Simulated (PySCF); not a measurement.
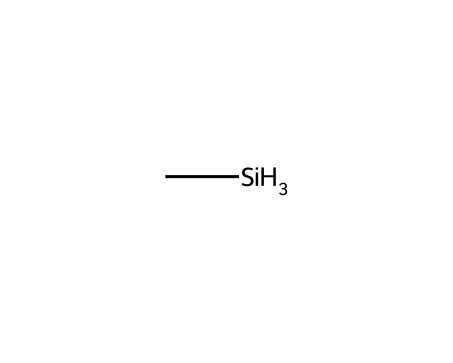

Source: calculation with PySCF.

### Transcribe the drawing into SMILES.

C[SiH3]

### Give the formula, hydrogens included.

CH6Si.

### An optimisation with PBE0-D3(BJ)/def2-SVP gave a structure of which point group?

C3v.

Run time: the PBE0-D3(BJ)/def2-SVP geometry optimisation behind this (8 atoms in its input) took 6.8 s (wall time) on one thread of Arm Neoverse V2, with a peak memory of 0.29 GiB. The host was shared with other jobs, which can slow a run.
